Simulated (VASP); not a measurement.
# 1T-SnS2 monolayer under biaxial strain, part 4 of 7

Aim: strain 1T-SnS2 monolayer in both directions of its plane and follow energy, thickness and gap.

VASP 6.6.1, plane waves and PAW; the level of theory is named at each step.

So far, gap on the k-mesh (eV): step 2 (relaxing the monolayer) 1.64; step 5 (strained, atoms relaxed, biaxial strain -0.04) 1.49.

### 9. Strained, atoms relaxed, biaxial strain -0.02

This step: PBE with D3(BJ); plane waves and PAW (Sn, S) (VASP 6.6.1).

INCAR

```
SYSTEM = SnS2
PREC = Normal
ENCUT = 350
EDIFF = 1E-06
NELM = 120
ISMEAR = 0
SIGMA = 0.03
LREAL = .FALSE.
ALGO = Fast
GGA = PE
IVDW = 12
NBANDS = 14
LORBIT = 11
LWAVE = .FALSE.
LCHARG = .FALSE.
KPAR = 4
IBRION = 2
NSW = 30
ISIF = 2
EDIFFG = -0.015
POTIM = 0.4
MAXMIX = 40
IDIPOL = 3
LDIPOL = .TRUE.
DIPOL = 0.5 0.5 0.5
```

POSCAR

```
SnS2
1.0
    3.5873069028      0.0000000000      0.0000000000
   -1.7936534514      3.1066989090      0.0000000000
    0.0000000000      0.0000000000     22.0000000000
Sn S
1 2
Direct
    0.0000000000      0.0000000000      0.5000000000
    0.3333333333      0.6666666667      0.4325208170
    0.6666666667      0.3333333333      0.5674791830
```

KPOINTS

```
Automatic mesh
0
Gamma
9 9 1
0 0 0
```

The projector-augmented-wave data sets are Sn and S (PBE family, release 64).

Command:

```bash
> mpirun -np 4 vasp_std
```

The program printed:

```text
[... set-up lines as in an earlier step ...]
 entering main loop
       N       E                     dE             d eps       ncg     rms          rms(c)
DAV:   1     0.105373133079E+03    0.10537E+03   -0.40418E+03   336   0.584E+02
DAV:   2    -0.843573493123E+00   -0.10622E+03   -0.99749E+02   572   0.136E+02
DAV:   3    -0.134168434347E+02   -0.12573E+02   -0.12026E+02   458   0.563E+01
DAV:   4    -0.137528198455E+02   -0.33598E+00   -0.33442E+00   434   0.112E+01
[...]
RMM:  18    -0.131720840567E+02   -0.13874E-05   -0.15395E-07   196   0.202E-03    0.703E-04
RMM:  19    -0.131720870146E+02   -0.29579E-05   -0.97686E-08   182   0.166E-03    0.401E-04
RMM:  20    -0.131720870322E+02   -0.17558E-07   -0.14153E-08   150   0.121E-03
   1 F= -.13900890E+02 E0= -.13900890E+02  d E =-.139009E+02
[...]
N       E                     dE             d eps       ncg     rms          rms(c)
DAV:   1    -0.131783013873E+02   -0.62144E-02   -0.27732E-01   396   0.284E+00    0.316E-01
[...]
RMM:   6    -0.131793927586E+02   -0.99369E-05   -0.41118E-05   362   0.361E-02    0.113E-02
RMM:   7    -0.131793925176E+02    0.24092E-06   -0.40444E-06   269   0.126E-02
   2 F= -.13906357E+02 E0= -.13906357E+02  d E =-.546722E-02
 trial-energy change:   -0.005467  1 .order   -0.005481   -0.007199   -0.003764
 step:   2.1576(harm=  2.0954)  dis= 0.02543  next Energy=   -13.908514 (dE=-0.762E-02)
[...]
N       E                     dE             d eps       ncg     rms          rms(c)
DAV:   1    -0.131822004873E+02   -0.28077E-02   -0.37060E-01   372   0.329E+00    0.356E-01
RMM:   2    -0.131833130806E+02   -0.11126E-02   -0.14483E-02   336   0.831E-01    0.897E-02
RMM:   3    -0.131835573000E+02   -0.24422E-03   -0.24730E-03   339   0.366E-01    0.162E-02
RMM:   4    -0.131836316053E+02   -0.74305E-04   -0.58670E-04   369   0.172E-01    0.220E-02
RMM:   5    -0.131836447972E+02   -0.13192E-04   -0.11736E-04   376   0.635E-02    0.220E-02
RMM:   6    -0.131836428165E+02    0.19807E-05   -0.48988E-06   283   0.149E-02    0.210E-02
RMM:   7    -0.131836421509E+02    0.66560E-06   -0.58653E-07   241   0.580E-03
   3 F= -.13908469E+02 E0= -.13908469E+02  d E =-.757924E-02
[...]
reached required accuracy - stopping structural energy minimisation
```

Elapsed: 8.8 s, on 4 MPI ranks of Intel Xeon Platinum 8559C (Emerald Rapids), shared host; peak memory 0.73 GiB.

From OUTCAR (step 9):

```text
 Edisp (eV)   -0.72696

 Edisp (eV)   -0.72483

  Total       1.40803     1.40803    -0.02876    -0.00000    -0.00000     0.00000
  in kB       9.20093     9.20093    -0.18796    -0.00000    -0.00000     0.00000
  external pressure =        6.07 kB  Pullay stress =        0.00 kB

 POSITION                                       TOTAL-FORCE (eV/Angst)
 -----------------------------------------------------------------------------------
      0.00000      0.00000     11.00000        -0.000000      0.000000      0.000000
     -0.00000      2.07113      9.49003         0.000000      0.000000      0.003786
      1.79365      1.03557     12.50997        -0.000000     -0.000000     -0.003786
 -----------------------------------------------------------------------------------
    total drift:                                0.000000     -0.000000      0.000000

  FREE ENERGIE OF THE ION-ELECTRON SYSTEM (eV)
  ---------------------------------------------------
  free  energy   TOTEN  =       -13.9084693958 eV

  energy  without entropy=      -13.9084693958  energy(sigma->0) =      -13.90846940

[... 2 parts as in an earlier step ...]

[... 2 further parts left out ...]
[key lines of the parts left out:]
E-fermi :  -3.5828
```

Relaxation path:

```
step  energy less that of the first step (eV)  largest force (eV/Å)
   1                                   0.0000                0.3054
   2                                  -0.0055                0.1597
   3                                  -0.0076                0.0038
```

The atoms that moved most (Å):

| atom | dx | dy | dz | length |
| --- | --- | --- | --- | --- |
| S2 | 0.000 | 0.000 | -0.025 | 0.025 |
| S3 | 0.000 | 0.000 | 0.025 | 0.025 |

The relaxed structure:

```xyz
3
Lattice="3.5873 0.0000 0.0000 -1.7937 3.1067 0.0000 0.0000 0.0000 22.0000" Properties=species:S:1:pos:R:3
Sn    0.0000    0.0000   11.0000
S     0.0000    2.0711    9.4900
S     1.7937    1.0356   12.5100
```

The run ended after 3 ionic steps, 0.008 eV below its first step, once the forces on the free atoms met EDIFFG = -0.015.

### 10. Strained, levels with spin-orbit coupling, biaxial strain -0.02

This step: PBE with D3(BJ), spin-orbit coupling; plane waves and PAW (Sn, S) (VASP 6.6.1).

INCAR

```
SYSTEM = SnS2
PREC = Normal
ENCUT = 350
EDIFF = 1E-06
NELM = 120
ISMEAR = 0
SIGMA = 0.03
LREAL = .FALSE.
ALGO = Fast
GGA = PE
IVDW = 12
LNONCOLLINEAR = .TRUE.
MAGMOM = 0 0 0 0 0 0 0 0 0
NBANDS = 28
GGA_COMPAT = .FALSE.
LASPH = .TRUE.
LSORBIT = .TRUE.
LWAVE = .FALSE.
LCHARG = .FALSE.
KPAR = 4
IDIPOL = 3
LDIPOL = .TRUE.
DIPOL = 0.5 0.5 0.5
LVHAR = .TRUE.
LVACPOTAV = .TRUE.
```

POSCAR

```
SnS2
1.0
    3.5873069028      0.0000000000      0.0000000000
   -1.7936534514      3.1066989090      0.0000000000
    0.0000000000      0.0000000000     22.0000000000
Sn S
1 2
Direct
    0.0000000000      0.0000000000      0.5000000000
    0.3333333333      0.6666666667      0.4313648493
    0.6666666667      0.3333333333      0.5686351507
```

KPOINTS is that of step 9.

KPOINTS_OPT

```
Line mode
14
Line-mode
Reciprocal
  0.00000000   0.00000000   0.00000000 GAMMA
  0.50000000   0.00000000   0.00000000 M

  0.50000000   0.00000000   0.00000000 M
  0.33333333   0.33333333   0.00000000 K

  0.33333333   0.33333333   0.00000000 K
  0.00000000   0.00000000   0.00000000 GAMMA
```

Command:

```bash
> mpirun -np 4 vasp_ncl
```

The program printed:

```text
[... set-up lines as in an earlier step ...]
 entering main loop
       N       E                     dE             d eps       ncg     rms          rms(c)
DAV:   1     0.108843426533E+03    0.10884E+03   -0.40043E+03   672   0.592E+02
DAV:   2     0.319132650890E+01   -0.10565E+03   -0.99789E+02  1048   0.145E+02
DAV:   3    -0.132257254813E+02   -0.16417E+02   -0.16175E+02   860   0.627E+01
DAV:   4    -0.137667125368E+02   -0.54099E+00   -0.53825E+00   916   0.143E+01
[...]
RMM:  19    -0.132140458387E+02   -0.35760E-05   -0.20567E-07   665   0.223E-03    0.400E-04
RMM:  20    -0.132140495661E+02   -0.37274E-05   -0.17101E-07   670   0.189E-03    0.372E-04
RMM:  21    -0.132140500567E+02   -0.49054E-06   -0.27007E-08   446   0.105E-03
 [... a notice as in an earlier step ...]

   1 F= -.13938877E+02 E0= -.13938877E+02  d E =-.632683E-15  mag=     0.0000    -0.0000     0.0000
 Start KPOINTS_OPT (optional k-point list driver)
k-point batch [1-12\42]
       N       E                     dE             ncg
DAV:   1    -0.278273758646E+03   -0.20842E+04      688
DAV:   2    -0.141012709554E+04   -0.11319E+04     1060
DAV:   3    -0.159878891258E+04   -0.18866E+03      888
DAV:   4    -0.160482551050E+04   -0.60366E+01      956
DAV:   5    -0.160499582359E+04   -0.17031E+00      936
DAV:   6    -0.160500247256E+04   -0.66490E-02      964
DAV:   7    -0.160500265785E+04   -0.18529E-03      968
DAV:   8    -0.160500266322E+04   -0.53704E-05      852
DAV:   9    -0.160500266354E+04   -0.32011E-06      692
[...]
k-point batch [37-42\42]
       N       E                     dE             ncg
DAV:   1     0.186240094448E+04   -0.41581E+03      352
DAV:   2     0.134379430841E+04   -0.51861E+03      512
DAV:   3     0.125216927927E+04   -0.91625E+02      432
DAV:   4     0.124926165142E+04   -0.29076E+01      480
DAV:   5     0.124914470017E+04   -0.11695E+00      484
DAV:   6     0.124914119051E+04   -0.35097E-02      448
DAV:   7     0.124914103296E+04   -0.15756E-03      492
DAV:   8     0.124914102617E+04   -0.67877E-05      436
DAV:   9     0.124914102589E+04   -0.27293E-06      356
```

Elapsed: 45 s, on 4 MPI ranks; peak memory 1.6 GiB.

From OUTCAR (step 10):

```text
 Edisp (eV)   -0.72483

  Total       1.38657     1.38657    -0.02250     0.00000    -0.00000     0.00000
  in kB       9.06070     9.06070    -0.14700     0.00000    -0.00000     0.00000
  external pressure =        5.99 kB  Pullay stress =        0.00 kB

 POSITION                                       TOTAL-FORCE (eV/Angst)
 -----------------------------------------------------------------------------------
      0.00000      0.00000     11.00000         0.000000      0.000000      0.000000
     -0.00000      2.07113      9.49003        -0.000000      0.000000      0.003497
      1.79365      1.03557     12.50997        -0.000000     -0.000000     -0.003497
 -----------------------------------------------------------------------------------
    total drift:                                0.000000      0.000000      0.000000

  FREE ENERGIE OF THE ION-ELECTRON SYSTEM (eV)
  ---------------------------------------------------
  free  energy   TOTEN  =       -13.9388773015 eV

  energy  without entropy=      -13.9388773015  energy(sigma->0) =      -13.93887730

[... 2 parts as in an earlier step ...]

[... 1 further part left out ...]
[key lines of the parts left out:]
E-fermi :  -3.6027
```

### 11. Strained, atoms relaxed, biaxial strain -0.01

This step: PBE with D3(BJ); plane waves and PAW (Sn, S) (VASP 6.6.1).

INCAR

```
SYSTEM = SnS2
PREC = Normal
ENCUT = 350
EDIFF = 1E-06
NELM = 120
ISMEAR = 0
SIGMA = 0.03
LREAL = .FALSE.
ALGO = Fast
GGA = PE
IVDW = 12
NBANDS = 14
LORBIT = 11
LWAVE = .FALSE.
LCHARG = .FALSE.
KPAR = 4
IBRION = 2
NSW = 30
ISIF = 2
EDIFFG = -0.015
POTIM = 0.4
MAXMIX = 40
IDIPOL = 3
LDIPOL = .TRUE.
DIPOL = 0.5 0.5 0.5
```

POSCAR

```
SnS2
1.0
    3.6239120753      0.0000000000      0.0000000000
   -1.8119560377      3.1383999183      0.0000000000
    0.0000000000      0.0000000000     22.0000000000
Sn S
1 2
Direct
    0.0000000000      0.0000000000      0.5000000000
    0.3333333333      0.6666666667      0.4325208170
    0.6666666667      0.3333333333      0.5674791830
```

KPOINTS is that of step 10.

Command:

```bash
> mpirun -np 4 vasp_std
```

The program printed:

```text
[... set-up lines as in an earlier step ...]
 entering main loop
       N       E                     dE             d eps       ncg     rms          rms(c)
DAV:   1     0.109590826829E+03    0.10959E+03   -0.40243E+03   336   0.584E+02
DAV:   2     0.284572992520E+00   -0.10931E+03   -0.10194E+03   576   0.138E+02
DAV:   3    -0.134201053144E+02   -0.13705E+02   -0.13479E+02   444   0.591E+01
DAV:   4    -0.137868589771E+02   -0.36675E+00   -0.36544E+00   438   0.120E+01
[...]
RMM:  18    -0.132146028160E+02   -0.10781E-05   -0.21786E-07   236   0.277E-03    0.182E-03
RMM:  19    -0.132146053033E+02   -0.24874E-05   -0.11173E-07   190   0.170E-03    0.464E-04
RMM:  20    -0.132146058792E+02   -0.57590E-06   -0.20206E-08   149   0.125E-03
   1 F= -.13927737E+02 E0= -.13927737E+02  d E =-.139277E+02
[...]
N       E                     dE             d eps       ncg     rms          rms(c)
DAV:   1    -0.132164475182E+02   -0.18422E-02   -0.62242E-02   414   0.134E+00    0.150E-01
[...]
RMM:   6    -0.132166911464E+02   -0.13935E-04   -0.22173E-05   336   0.252E-02    0.463E-03
RMM:   7    -0.132166935633E+02   -0.24169E-05   -0.81604E-06   312   0.147E-02    0.338E-03
RMM:   8    -0.132166934718E+02    0.91513E-07   -0.60326E-07   237   0.510E-03
   2 F= -.13928972E+02 E0= -.13928972E+02  d E =-.123528E-02
 trial-energy change:   -0.001235  1 .order   -0.001245   -0.001615   -0.000875
 step:   2.4585(harm=  2.1831)  dis= 0.01372  next Energy=   -13.929581 (dE=-0.184E-02)
[...]
N       E                     dE             d eps       ncg     rms          rms(c)
DAV:   1    -0.132179400501E+02   -0.12465E-02   -0.13252E-01   354   0.196E+00    0.218E-01
RMM:   2    -0.132183276173E+02   -0.38757E-03   -0.52738E-03   336   0.499E-01    0.574E-02
RMM:   3    -0.132184341702E+02   -0.10655E-03   -0.84487E-04   339   0.218E-01    0.215E-02
RMM:   4    -0.132184600416E+02   -0.25871E-04   -0.22069E-04   375   0.103E-01    0.305E-02
RMM:   5    -0.132184604388E+02   -0.39717E-06   -0.27637E-05   347   0.333E-02    0.106E-02
RMM:   6    -0.132184602584E+02    0.18032E-06   -0.72615E-06   309   0.156E-02
   3 F= -.13929493E+02 E0= -.13929493E+02  d E =-.175581E-02
[...]
reached required accuracy - stopping structural energy minimisation
```

Run time: 11 s. Hardware: 4 MPI ranks; peak memory 0.8 GiB; 40 s of CPU time.

OUTCAR, selected parts (step 11):

```text
 Edisp (eV)   -0.71228

 Edisp (eV)   -0.71103

  Total       0.65220     0.65220    -0.05275    -0.00000    -0.00000     0.00000
  in kB       4.17619     4.17619    -0.33776    -0.00000    -0.00000     0.00000
  external pressure =        2.67 kB  Pullay stress =        0.00 kB

 POSITION                                       TOTAL-FORCE (eV/Angst)
 -----------------------------------------------------------------------------------
      0.00000      0.00000     11.00000         0.000000      0.000000      0.000000
     -0.00000      2.09227      9.50174        -0.000000      0.000000      0.012195
      1.81196      1.04613     12.49826         0.000000      0.000000     -0.012195
 -----------------------------------------------------------------------------------
    total drift:                                0.000000     -0.000000      0.000000

  FREE ENERGIE OF THE ION-ELECTRON SYSTEM (eV)
  ---------------------------------------------------
  free  energy   TOTEN  =       -13.9294930068 eV

  energy  without entropy=      -13.9294930068  energy(sigma->0) =      -13.92949301

[... 2 parts as in an earlier step ...]

[... 2 further parts left out ...]
[key lines of the parts left out:]
E-fermi :  -3.7134
```

Step by step:

```csv
step,energy less that of the first step (eV),largest force (eV/Å)
1,0.0000,0.1446
2,-0.0012,0.0784
3,-0.0018,0.0122
```

The atoms that moved most (Å):

| atom | dx | dy | dz | length |
| --- | --- | --- | --- | --- |
| S2 | 0.000 | 0.000 | -0.014 | 0.014 |
| S3 | 0.000 | 0.000 | 0.014 | 0.014 |

Final coordinates:

```xyz
3
Lattice="3.6239 0.0000 0.0000 -1.8120 3.1384 0.0000 0.0000 0.0000 22.0000" Properties=species:S:1:pos:R:3
Sn    0.0000    0.0000   11.0000
S     0.0000    2.0923    9.5017
S     1.8120    1.0461   12.4983
```

The run ended after 3 ionic steps, 0.002 eV below its first step, once the forces on the free atoms met EDIFFG = -0.015.

### 12. Strained, levels with spin-orbit coupling, biaxial strain -0.01

This step: PBE with D3(BJ), spin-orbit coupling; plane waves and PAW (Sn, S) (VASP 6.6.1).

INCAR

```
SYSTEM = SnS2
PREC = Normal
ENCUT = 350
EDIFF = 1E-06
NELM = 120
ISMEAR = 0
SIGMA = 0.03
LREAL = .FALSE.
ALGO = Fast
GGA = PE
IVDW = 12
LNONCOLLINEAR = .TRUE.
MAGMOM = 0 0 0 0 0 0 0 0 0
NBANDS = 28
GGA_COMPAT = .FALSE.
LASPH = .TRUE.
LSORBIT = .TRUE.
LWAVE = .FALSE.
LCHARG = .FALSE.
KPAR = 4
IDIPOL = 3
LDIPOL = .TRUE.
DIPOL = 0.5 0.5 0.5
LVHAR = .TRUE.
LVACPOTAV = .TRUE.
```

POSCAR

```
SnS2
1.0
    3.6239120753      0.0000000000      0.0000000000
   -1.8119560377      3.1383999183      0.0000000000
    0.0000000000      0.0000000000     22.0000000000
Sn S
1 2
Direct
    0.0000000000      0.0000000000      0.5000000000
    0.3333333333      0.6666666667      0.4318970580
    0.6666666667      0.3333333333      0.5681029420
```

KPOINTS is that of step 11.

KPOINTS_OPT is that of step 10.

Command:

```bash
> mpirun -np 4 vasp_ncl
```

The program printed:

```text
[... set-up lines as in an earlier step ...]
 entering main loop
       N       E                     dE             d eps       ncg     rms          rms(c)
DAV:   1     0.108360987679E+03    0.10836E+03   -0.39990E+03   672   0.593E+02
DAV:   2     0.303995273280E+01   -0.10532E+03   -0.99149E+02  1052   0.142E+02
DAV:   3    -0.132577013110E+02   -0.16298E+02   -0.16089E+02   844   0.625E+01
DAV:   4    -0.138013115813E+02   -0.54361E+00   -0.54029E+00   932   0.142E+01
[...]
RMM:  19    -0.132487198864E+02   -0.25255E-05   -0.22102E-07   656   0.239E-03    0.441E-04
RMM:  20    -0.132487225222E+02   -0.26358E-05   -0.83517E-08   622   0.151E-03    0.280E-04
RMM:  21    -0.132487228746E+02   -0.35245E-06   -0.15640E-08   403   0.904E-04
 [... a notice as in an earlier step ...]

   1 F= -.13959756E+02 E0= -.13959756E+02  d E =-.164495E-14  mag=     0.0000     0.0000    -0.0000
 Start KPOINTS_OPT (optional k-point list driver)
k-point batch [1-12\42]
       N       E                     dE             ncg
DAV:   1    -0.314612862178E+03   -0.20703E+04      696
DAV:   2    -0.141822147803E+04   -0.11036E+04     1056
DAV:   3    -0.160860403212E+04   -0.19038E+03      856
DAV:   4    -0.161479599078E+04   -0.61920E+01      980
DAV:   5    -0.161497524326E+04   -0.17925E+00      908
DAV:   6    -0.161498265569E+04   -0.74124E-02      960
DAV:   7    -0.161498296303E+04   -0.30735E-03      960
DAV:   8    -0.161498297319E+04   -0.10164E-04      868
DAV:   9    -0.161498297381E+04   -0.61709E-06      748
[...]
k-point batch [37-42\42]
       N       E                     dE             ncg
DAV:   1     0.186082543374E+04   -0.41427E+03      352
DAV:   2     0.134367572336E+04   -0.51715E+03      496
DAV:   3     0.124867127857E+04   -0.95004E+02      456
DAV:   4     0.124570677669E+04   -0.29645E+01      504
DAV:   5     0.124563573416E+04   -0.71043E-01      476
DAV:   6     0.124563327533E+04   -0.24588E-02      488
DAV:   7     0.124563318673E+04   -0.88602E-04      480
DAV:   8     0.124563318540E+04   -0.13324E-05      412
DAV:   9     0.124563318532E+04   -0.74655E-07      344
```

Run time: 62 s. Hardware: 4 MPI ranks; peak memory 1.6 GiB.

From OUTCAR (step 12):

```text
 Edisp (eV)   -0.71103

  Total       0.64591     0.64591    -0.05668    -0.00000     0.00000    -0.00000
  in kB       4.13592     4.13592    -0.36293    -0.00000     0.00000    -0.00000
  external pressure =        2.64 kB  Pullay stress =        0.00 kB

 POSITION                                       TOTAL-FORCE (eV/Angst)
 -----------------------------------------------------------------------------------
      0.00000      0.00000     11.00000        -0.000000      0.000000     -0.000000
     -0.00000      2.09227      9.50174        -0.000000      0.000000      0.014576
      1.81196      1.04613     12.49826         0.000000     -0.000000     -0.014576
 -----------------------------------------------------------------------------------
    total drift:                               -0.000000     -0.000000     -0.000000

  FREE ENERGIE OF THE ION-ELECTRON SYSTEM (eV)
  ---------------------------------------------------
  free  energy   TOTEN  =       -13.9597556229 eV

  energy  without entropy=      -13.9597556229  energy(sigma->0) =      -13.95975562

[... 2 parts as in an earlier step ...]

[... 1 further part left out ...]
[key lines of the parts left out:]
E-fermi :  -3.7440
```

On-site spin-orbit energy by atom:

```
atom  on-site spin-orbit energy (eV)
 Sn1                         -0.0501
  S2                         -0.0022
  S3                         -0.0022
```

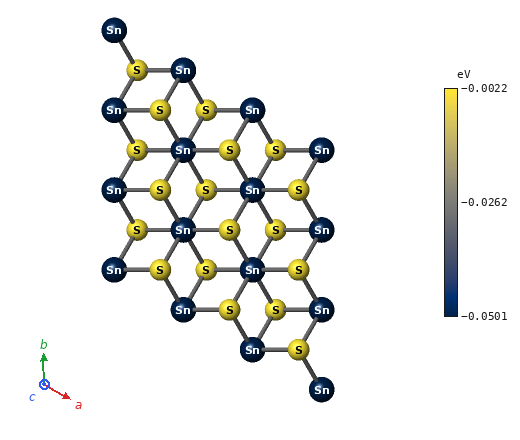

Atoms coloured by on-site spin-orbit energy. 3×3×1 cells are drawn. Some periodic images of atoms are drawn too.

[end of part 4 of 7]

[Lines on the potential files, build, host, timing and source positions are cut from VASP's logs without a mark.]

[Logs are printed without paths, hosts, clocks, repeated set-up lines and the standing remarks that a program may print on its own settings, such as how far it seeks lower states.]

[Hosts, paths, dates, database ids (printed as entryN), source tags and the programs' standing remarks are cut or masked in the printed files.]

[Runs that stopped without an error message from VASP are left out.]

[In band tables of VASP the shares of atoms and orbitals are scaled to a sum of 1 inside the atoms' spheres.]
